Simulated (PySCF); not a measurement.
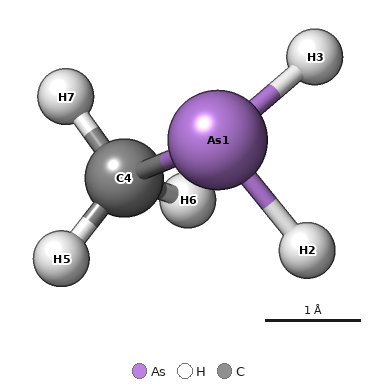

The structure as given in the input (ball-and-stick view, seen at a tilt; atoms are numbered from 1 in the order of the input).

**CH5As: geometry relaxation (part 1 of 2)**

- system: CH5As, SMILES [H][As]([H])C
- method: MP2/6-31G**, RHF (PySCF 2.14.0)

The geometry comes from this level: GFN2-xTB. Figures and captions count atoms from 1; the log counts them from 0 in places.

## The input (run.py)
```python
# AsH2Me
from pyscf import gto, scf, mp
from pyscf.geomopt.geometric_solver import kernel as optimise

molecule = gto.M(
    atom='start.xyz',
    max_memory=1860,
    verbose=3,
    basis='6-31g**',
)

calc0 = scf.RHF(molecule)
calc0.conv_tol = 1e-10
calc0.kernel()
if not calc0.converged:
    calc0 = calc0.newton().run(calc0.mo_coeff, calc0.mo_occ)
pt = mp.MP2(calc0, frozen=10).run()
converged, mol_eq = optimise(pt, maxsteps=60, convergence_set='GAU_TIGHT')
print('converged:', converged)
print(mol_eq.tostring())

calc0.reset(mol_eq)
molecule = mol_eq
calc0.kernel()
if not calc0.converged:
    calc0 = calc0.newton().run(calc0.mo_coeff, calc0.mo_occ)
pt = mp.MP2(calc0, frozen=10).run()
etot = pt.e_tot
print(f'total energy: {etot:.8f} hartree')
```

## File start.xyz
```
7
CH5As
As     0.470100     0.789770     0.905630
H      1.694920     0.846210     0.038200
H     -0.135210     1.890010     0.080990
C     -0.382110    -0.666070    -0.119610
H      0.107030    -1.610710     0.117350
H     -0.325250    -0.500170    -1.193270
H     -1.429490    -0.749050     0.170720
```

Hardware: 1 thread of Arm Neoverse V1, 24 GiB of memory available, shared host.

Command:
```bash
OMP_NUM_THREADS=1 python run.py
```

## Log
```
converged SCF energy = -2274.67228440195
E(RMP2) = -2275.09003319778  E_corr = -0.417748795831034
E(SCS-RMP2) = -2275.07929525778  E_corr = -0.407010855828293

#|     Arguments passed to driver run_optimizer():      |#
convergence_set           GAU_TIGHT
customengine              <pyscf.geomopt.geometric_solver.PySCFEngine object>
maxiter                   60
----------------------------------------------------------
Custom engine selected.
Bonds will be generated from interatomic distances less than 1.20 times sum of covalent radii
21 internal coordinates being used (instead of 21 Cartesians)
Internal coordinate system (atoms numbered from 1):
Distance 1-2
Distance 1-3
Distance 1-4
Distance 4-5
Distance 4-6
Distance 4-7
Angle 2-1-3
Angle 2-1-4
Angle 3-1-4
Angle 1-4-5
Angle 1-4-6
Angle 1-4-7
Angle 5-4-6
Angle 5-4-7
Angle 6-4-7
Dihedral 2-1-4-5
Dihedral 2-1-4-6
Dihedral 2-1-4-7
Dihedral 3-1-4-5
Dihedral 3-1-4-6
Dihedral 3-1-4-7
Translation-X 1-7
Translation-Y 1-7
Translation-Z 1-7
Rotation-A 1-7
Rotation-B 1-7
Rotation-C 1-7
<class 'geometric.internal.Distance'> : 6
<class 'geometric.internal.Angle'> : 9
<class 'geometric.internal.Dihedral'> : 6
<class 'geometric.internal.TranslationX'> : 1
<class 'geometric.internal.TranslationY'> : 1
<class 'geometric.internal.TranslationZ'> : 1
<class 'geometric.internal.RotationA'> : 1
<class 'geometric.internal.RotationB'> : 1
<class 'geometric.internal.RotationC'> : 1
> ===== Optimization Info: ====
> Job type: Energy minimization
> Maximum number of optimization cycles: 60
> Initial / maximum trust radius (Angstrom): 0.100 / 0.300
> Convergence Criteria:
> Will converge when all 5 criteria are reached:
>  |Delta-E| < 1.00e-06
>  RMS-Grad  < 1.00e-05
>  Max-Grad  < 1.50e-05
>  RMS-Disp  < 4.00e-05
>  Max-Disp  < 6.00e-05
> === End Optimization Info ===

Geometry optimization cycle 1
Cartesian coordinates (Angstrom)
 Atom        New coordinates             dX        dY        dZ
  As   0.470100   0.789770   0.905630    0.000000  0.000000 -0.000000
   H   1.694920   0.846210   0.038200    0.000000  0.000000  0.000000
   H  -0.135210   1.890010   0.080990    0.000000  0.000000  0.000000
   C  -0.382110  -0.666070  -0.119610    0.000000  0.000000  0.000000
   H   0.107030  -1.610710   0.117350    0.000000  0.000000  0.000000
   H  -0.325250  -0.500170  -1.193270    0.000000  0.000000  0.000000
   H  -1.429490  -0.749050   0.170720    0.000000  0.000000  0.000000

WARN: Mole.unit (angstrom) is changed to Bohr

converged SCF energy = -2274.67228440196
E(RMP2_Scanner) = -2275.09003320141  E_corr = -0.417748799453759
E(SCS-RMP2_Scanner) = -2275.07929526165  E_corr = -0.407010859695278
--------------- RMP2_Scanner gradients ---------------
         x                y                z
0 As    -0.0002602499    -0.0006953307     0.0041721202
1 H    -0.0041975465     0.0018332483    -0.0016764898
2 H     0.0036417158    -0.0024971564    -0.0019530112
3 C     0.0028179409     0.0046992175     0.0017706716
4 H    -0.0000722753    -0.0018463957    -0.0005381689
5 H    -0.0002457415    -0.0004625798    -0.0014743598
6 H    -0.0016838435    -0.0010310032    -0.0003007621
----------------------------------------------
cycle 1: E = -2275.0900332  dE = -2275.09  norm(grad) = 0.0104096
Step    0 : Gradient = 3.934e-03/5.758e-03 (rms/max) Energy = -2275.0900332014
Hessian Eigenvalues: 2.30000e-02 5.00000e-02 5.00000e-02 ... 3.48083e-01 3.48311e-01 3.50578e-01

Geometry optimization cycle 2
Cartesian coordinates (Angstrom)
 Atom        New coordinates             dX        dY        dZ
  As   0.471908   0.793208   0.881728    0.001808  0.003438 -0.023902
   H   1.732690   0.838420   0.052963    0.037770 -0.007790  0.014763
   H  -0.161194   1.917042   0.097965   -0.025984  0.027032  0.016975
   C  -0.387051  -0.674343  -0.127861   -0.004941 -0.008273 -0.008251
   H   0.107346  -1.610388   0.121826    0.000316  0.000322  0.004476
   H  -0.334453  -0.516034  -1.200788   -0.009203 -0.015864 -0.007518
   H  -1.429256  -0.747915   0.174178    0.000234  0.001135  0.003458
converged SCF energy = -2274.67334900956
E(RMP2_Scanner) = -2275.09057304326  E_corr = -0.417224033699893
E(SCS-RMP2_Scanner) = -2275.07986993212  E_corr = -0.406520922553775
--------------- RMP2_Scanner gradients ---------------
         x                y                z
0 As    -0.0003401445    -0.0005617471     0.0014537965
1 H     0.0008611196     0.0004318708    -0.0007930730
2 H    -0.0000551476     0.0009394279    -0.0007840347
3 C     0.0001089521     0.0002357533     0.0009266257
4 H    -0.0003923231    -0.0004926650    -0.0004336268
5 H     0.0000281665     0.0000641764     0.0000425990
6 H    -0.0002106230    -0.0006168163    -0.0004122866
----------------------------------------------
cycle 2: E = -2275.09057304  dE = -0.000539842  norm(grad) = 0.00277747
Step    1 : Displace = 2.556e-02/4.129e-02 (rms/max) Trust = 1.000e-01 (=) Grad = 1.050e-03/1.595e-03 (rms/max) E (change) = -2275.0905730433 (-5.398e-04) Quality = 1.040
Hessian Eigenvalues: 2.29942e-02 5.00000e-02 5.00000e-02 ... 3.47737e-01 3.48219e-01 3.50843e-01

Geometry optimization cycle 3
Cartesian coordinates (Angstrom)
 Atom        New coordinates             dX        dY        dZ
  As   0.471545   0.792225   0.878451   -0.000363 -0.000982 -0.003276
   H   1.731730   0.832042   0.054850   -0.000960 -0.006378  0.001887
   H  -0.166549   1.913062   0.100980   -0.005355 -0.003980  0.003015
   C  -0.386171  -0.672915  -0.131051    0.000880  0.001428 -0.003190
   H   0.111229  -1.605317   0.124739    0.003883  0.005072  0.002913
   H  -0.335020  -0.517827  -1.204464   -0.000568 -0.001794 -0.003676
   H  -1.426774  -0.741281   0.176505    0.002482  0.006634  0.002327
converged SCF energy = -2274.6733551459
E(RMP2_Scanner) = -2275.09059779907  E_corr = -0.417242653163836
E(SCS-RMP2_Scanner) = -2275.07986201601  E_corr = -0.406506870112254
--------------- RMP2_Scanner gradients ---------------
         x                y                z
0 As    -0.0000229727     0.0000378013    -0.0002533651
1 H    -0.0000646728    -0.0001521426     0.0000646480
2 H    -0.0000631884    -0.0001327277     0.0000448722
3 C     0.0000543350     0.0000939791     0.0002912178
4 H     0.0000255185     0.0000418254    -0.0000664106
5 H     0.0000290355     0.0000891944    -0.0000386926
6 H     0.0000419451     0.0000220701    -0.0000422698
----------------------------------------------
cycle 3: E = -2275.0905978  dE = -2.47558e-05  norm(grad) = 0.000488892
Step    2 : Displace = 5.922e-03/7.468e-03 (rms/max) Trust = 1.414e-01 (+) Grad = 1.848e-04/3.108e-04 (rms/max) E (change) = -2275.0905977991 (-2.476e-05) Quality = 0.916
Hessian Eigenvalues: 2.28983e-02 5.00000e-02 5.00000e-02 ... 3.48048e-01 3.48229e-01 3.51172e-01

Geometry optimization cycle 4
Cartesian coordinates (Angstrom)
 Atom        New coordinates             dX        dY        dZ
  As   0.471720   0.792081   0.878415    0.000175 -0.000144 -0.000036
   H   1.732158   0.834270   0.055076    0.000428  0.002228  0.000226
   H  -0.165258   1.914409   0.101905    0.001290  0.001347  0.000925
   C  -0.386497  -0.673569  -0.131660   -0.000325 -0.000654 -0.000609
   H   0.110571  -1.605947   0.125091   -0.000658 -0.000630  0.000352
   H  -0.335645  -0.519670  -1.205192   -0.000625 -0.001843 -0.000727
   H  -1.427059  -0.741585   0.176375   -0.000285 -0.000304 -0.000131
converged SCF energy = -2274.67336254167
E(RMP2_Scanner) = -2275.09059895756  E_corr = -0.417236415890959
E(SCS-RMP2_Scanner) = -2275.07986757989  E_corr = -0.406505038218463
--------------- RMP2_Scanner gradients ---------------
         x                y                z
0 As     0.0000275365     0.0001044379    -0.0000773284
1 H    -0.0000244914    -0.0000325806     0.0000453096
2 H     0.0000137521    -0.0000356656     0.0000235632
3 C    -0.0000240953    -0.0000476079     0.0000799793
4 H     0.0000088613     0.0000007004    -0.0000455634
5 H    -0.0000038862     0.0000257473    -0.0000050944
6 H     0.0000023230    -0.0000150315    -0.0000208660
----------------------------------------------
cycle 4: E = -2275.09059896  dE = -1.15849e-06  norm(grad) = 0.000190119
Step    3 : Displace = 1.509e-03/2.277e-03 (rms/max) Trust = 2.000e-01 (+) Grad = 7.186e-05/1.328e-04 (rms/max) E (change) = -2275.0905989576 (-1.158e-06) Quality = 1.155
Hessian Eigenvalues: 2.09512e-02 5.00000e-02 5.00000e-02 ... 3.47783e-01 3.48219e-01 3.50954e-01

Geometry optimization cycle 5
Cartesian coordinates (Angstrom)
 Atom        New coordinates             dX        dY        dZ
  As   0.471811   0.791701   0.878477    0.000091 -0.000380  0.000062
   H   1.732148   0.834876   0.054729   -0.000010  0.000606 -0.000347
   H  -0.165258   1.914537   0.102458    0.000001  0.000127  0.000553
   C  -0.386460  -0.673636  -0.131930    0.000036 -0.000067 -0.000270
   H   0.110245  -1.606025   0.125553   -0.000326 -0.000078  0.000461
   H  -0.335461  -0.520297  -1.205512    0.000184 -0.000627 -0.000321
   H  -1.427034  -0.741166   0.176236    0.000024  0.000418 -0.000139
converged SCF energy = -2274.67336162817
E(RMP2_Scanner) = -2275.09059911369  E_corr = -0.417237485518498
E(SCS-RMP2_Scanner) = -2275.07986795697  E_corr = -0.406506328798341
--------------- RMP2_Scanner gradients ---------------
         x                y                z
0 As    -0.0000203784     0.0000124693     0.0000236916
1 H     0.0000175781    -0.0000067502     0.0000009886
2 H     0.0000108563     0.0000124661    -0.0000165859
3 C    -0.0000128499    -0.0000218903    -0.0000024373
4 H     0.0000150066     0.0000033066    -0.0000132297
5 H    -0.0000123293     0.0000077043    -0.0000012442
6 H     0.0000021165    -0.0000073058     0.0000088169
----------------------------------------------
cycle 5: E = -2275.09059911  dE = -1.56133e-07  norm(grad) = 5.87015e-05
Step    4 : Displace = 5.472e-04/7.279e-04 (rms/max) Trust = 2.828e-01 (+) Grad = 2.219e-05/3.365e-05 (rms/max) E (change) = -2275.0905991137 (-1.561e-07) Quality = 1.266
Hessian Eigenvalues: 1.08122e-02 4.99999e-02 5.00000e-02 ... 3.48089e-01 3.48243e-01 3.51028e-01

Geometry optimization cycle 6
Cartesian coordinates (Angstrom)
 Atom        New coordinates             dX        dY        dZ
  As   0.472074   0.791419   0.878451    0.000262 -0.000282 -0.000026
   H   1.732049   0.835384   0.054175   -0.000099  0.000508 -0.000554
   H  -0.165506   1.914482   0.103158   -0.000248 -0.000055  0.000701
   C  -0.386366  -0.673671  -0.132065    0.000094 -0.000035 -0.000135
   H   0.109771  -1.606191   0.126061   -0.000474 -0.000166  0.000508
   H  -0.334990  -0.520813  -1.205681    0.000471 -0.000515 -0.000169
   H  -1.427041  -0.740621   0.175911   -0.000007  0.000545 -0.000325
converged SCF energy = -2274.67336130425
E(RMP2_Scanner) = -2275.09059921288  E_corr = -0.417237908621456
E(SCS-RMP2_Scanner) = -2275.07986771713  E_corr = -0.406506412877123
--------------- RMP2_Scanner gradients ---------------
         x                y                z
0 As    -0.0000326088    -0.0000166111     0.0000350328
1 H     0.0000168082     0.0000025593    -0.0000047912
2 H     0.0000153119     0.0000164787    -0.0000195425
3 C    -0.0000010310     0.0000022550    -0.0000421230
4 H     0.0000121050     0.0000039248     0.0000040242
5 H    -0.0000152062    -0.0000021498     0.0000050144
6 H     0.0000046209    -0.0000064568     0.0000223853
----------------------------------------------
cycle 6: E = -2275.09059921  dE = -9.91854e-08  norm(grad) = 8.09336e-05
Step    5 : Displace = 6.252e-04/7.506e-04 (rms/max) Trust = 3.000e-01 (+) Grad = 3.059e-05/5.066e-05 (rms/max) E (change) = -2275.0905992129 (-9.919e-08) Quality = 1.717
Hessian Eigenvalues: 3.14819e-03 4.99999e-02 5.00000e-02 ... 3.48104e-01 3.48298e-01 3.52436e-01

Geometry optimization cycle 7
Cartesian coordinates (Angstrom)
 Atom        New coordinates             dX        dY        dZ
  As   0.472883   0.790849   0.878399    0.000809 -0.000571 -0.000051
   H   1.731778   0.836480   0.052571   -0.000271  0.001096 -0.001605
   H  -0.166403   1.914188   0.104909   -0.000897 -0.000294  0.001751
   C  -0.386099  -0.673753  -0.132180    0.000267 -0.000082 -0.000116
   H   0.108504  -1.606727   0.127273   -0.001267 -0.000536  0.001212
   H  -0.333525  -0.521844  -1.205861    0.001466 -0.001031 -0.000180
   H  -1.427149  -0.739203   0.174899   -0.000107  0.001418 -0.001012
converged SCF energy = -2274.67336103255
E(RMP2_Scanner) = -2275.09059938437  E_corr = -0.41723835181838
E(SCS-RMP2_Scanner) = -2275.07986740421  E_corr = -0.406506371656111
--------------- RMP2_Scanner gradients ---------------
         x                y                z
0 As    -0.0000396002    -0.0000490680     0.0000354808
1 H     0.0000124103     0.0000104637    -0.0000100698
2 H     0.0000137190     0.0000163443    -0.0000174249
3 C     0.0000210251     0.0000437191    -0.0000720384
4 H     0.0000031017     0.0000002686     0.0000230869
5 H    -0.0000150778    -0.0000141254     0.0000087075
6 H     0.0000044219    -0.0000076024     0.0000322578
----------------------------------------------
cycle 7: E = -2275.09059938  dE = -1.71496e-07  norm(grad) = 0.000126747
Step    6 : Displace = 1.627e-03/1.981e-03 (rms/max) Trust = 3.000e-01 (=) Grad = 4.791e-05/8.685e-05 (rms/max) E (change) = -2275.0905993844 (-1.715e-07) Quality = 1.430
Hessian Eigenvalues: 1.95243e-03 5.00000e-02 5.00000e-02 ... 3.48129e-01 3.48335e-01 3.52378e-01
```

Time and hardware: the PySCF run behind this (7 atoms in its input) took 2 min of wall time on one thread of Arm Neoverse V1. The machine was shared with other jobs.
